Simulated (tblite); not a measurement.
**C$_{3}$H$_{7}$AlF (charge −1): energy and gradient calculation**

The run: energy and gradient calculation of C$_{3}$H$_{7}$AlF, charge −1. Method and program: GFN1-xTB, R-SCC (tblite 0.8.0).

A bond length was changed on purpose from its optimised value.

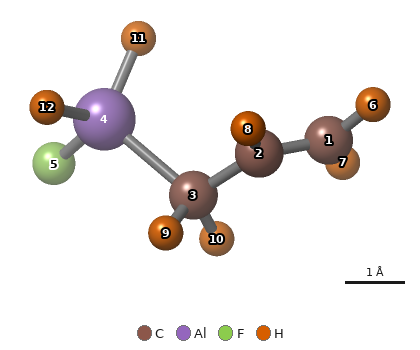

**Figure 1.** The input geometry (ball-and-stick view, seen at a tilt; atoms are numbered from 1 in the order of the input). Sticks mark near contacts. Bond lengths as drawn: Al–C 2.09 Å, Al–F 1.69 Å, Al–H 1.59 to 1.60 Å, C–C 1.33 to 1.46 Å and C–H 1.08 to 1.26 Å.

**Input (xtb_job.py)**
```python
import json
import numpy as np
from ase import Atoms
from ase.units import Bohr
from tblite.ase import TBLite
from ase.units import Debye

atoms = Atoms(["C", "C", "C", "Al", "F", "H", "H", "H", "H", "H", "H", "H"], positions=Bohr * np.array([
    [-1.448876, 0.430423, 3.629113],
    [0.298743, -0.616693, 2.149363],
    [1.397940, 0.482825, -0.129288],
    [-0.000155, -1.205834, -3.422834],
    [0.258926, 0.907465, -5.807366],
    [-2.287952, -0.561230, 5.204842],
    [-2.178650, 2.298682, 3.255760],
    [0.940248, -2.515717, 2.605033],
    [3.443417, 0.112476, -0.176984],
    [1.102466, 2.852504, -0.138611],
    [-2.879417, -2.012728, -3.117001],
    [1.777340, -3.572716, -4.038640],
]))
start = atoms.get_positions()

atoms.calc = TBLite(method="GFN1-xTB", charge=-1, accuracy=0.1)
print(f"Energy: {atoms.get_potential_energy():.6f} eV")
print(f"Dipole: {np.linalg.norm(atoms.get_dipole_moment()) / Debye:.4f} D")
for a, q in zip(atoms, atoms.get_charges()):
    print(f"{a.symbol}{a.index + 1} {q:+.4f}")
print("Forces (eV/angstrom):")
for a, F in zip(atoms, atoms.get_forces()):
    print(f"{a.symbol:<2} {F[0]:11.6f} {F[1]:11.6f} {F[2]:11.6f}")
json.dump(dict(energy=atoms.get_potential_energy(), forces=atoms.get_forces().tolist(), dipole=atoms.get_dipole_moment().tolist(), charges=atoms.get_charges().tolist(),
               symbols=atoms.get_chemical_symbols(), start=start.tolist(), final=atoms.positions.tolist()), open("results.json", "w"))
```

Machine: 1 thread of Intel Xeon @ 2.70GHz, 189 GiB of memory available, shared host.

Launch command:
```bash
python xtb_job.py
```

**What the program printed**
```
------------------------------------------------------------
  cycle        total energy    energy error   density error
------------------------------------------------------------
      1     -16.75904285902  -1.6909762E+01   5.5413992E-01
      2     -16.81185363871  -5.2810780E-02   3.3936771E-01
      3     -16.81118935001   6.6428870E-04   5.7284937E-02
      4     -16.81622235607  -5.0330061E-03   1.4632186E-02
      5     -16.81660395313  -3.8159706E-04   2.6333333E-03
      6     -16.81660717655  -3.2234229E-06   7.6898208E-04
      7     -16.81660774202  -5.6547146E-07   7.4169744E-05
      8     -16.81660774593  -3.9050683E-09   2.8812981E-05
      9     -16.81660774616  -2.3396751E-10   5.8573127E-06
     10     -16.81660774616  -4.4977355E-12   1.3509597E-06
------------------------------------------------------------

 total:                                   0.006 sec
Energy: -457.603205 eV
Dipole: 7.2608 D
C1 -0.1872
C2 +0.0120
C3 -0.1670
Al4 +0.2329
F5 -0.4314
H6 -0.0161
H7 +0.0012
H8 -0.0096
H9 +0.0017
H10 -0.0229
H11 -0.2007
H12 -0.2128
Forces (eV/angstrom):
C    -0.260740    0.047056    0.089142
C     0.154842    0.059329   -0.179856
C    -0.303654    2.805888   -0.202980
Al   -0.127410   -0.641109    0.448679
F     0.056253    0.299318   -0.275182
H    -0.006217   -0.051676    0.139529
H    -0.069174    0.182363    0.012236
H     0.100509   -0.162801    0.068072
H    -0.001208    0.182279    0.021217
H     0.436683   -2.976752    0.068504
H     0.057999    0.131519   -0.098615
H    -0.037883    0.124587   -0.090746
```

**Key numbers**

- outcome: converged
- total energy: −16.816608 hartree
- largest force: 3.009 eV/Å
- peak memory: 0.067 GiB

The tblite run behind this (12 atoms in its input) needed 0.2 s on one thread of Intel Xeon at 2.7 GHz. The machine was shared with other jobs.
